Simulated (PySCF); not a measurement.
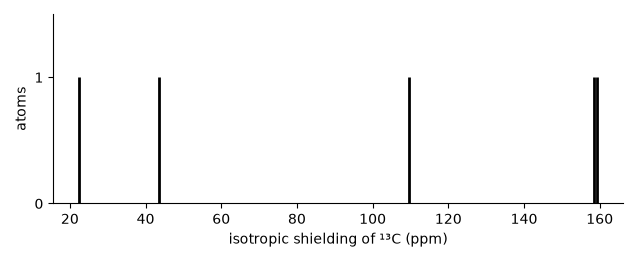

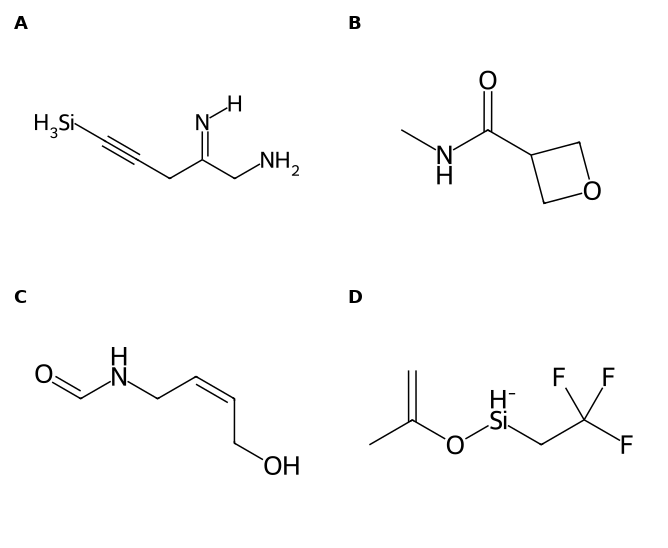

The sticks are computed shieldings of one of the molecules, for one fixed geometry (GFN2-xTB) with near-equal lines merged to their mean. Low shielding means a high chemical shift. Method: GIAO PBE0/pcSseg-1 NMR shielding, non-relativistic, gas phase (PySCF 2.14.0).

**Match the spectrum to a structure.**

D, `C=C(C)O[SiH-]CC(F)(F)F`. Its 5 C atoms give lines at 22.4, 43.6, 109.7, 158.5, 159.3 ppm.

The geometry is semi-empirical. Around Si such bond lengths and angles can be off by a tenth of an ångström or more and by several degrees, and values that hang on the shape move with them.

Run times: 4 timed runs behind this (PBE0/pcSseg-1 NMR shielding; inputs of 17 to 18 atoms) took 24 to 36 s of wall time each, on one thread of AMD EPYC 7R43 or Arm Neoverse V2. The hosts were shared with other jobs, which can slow a run.
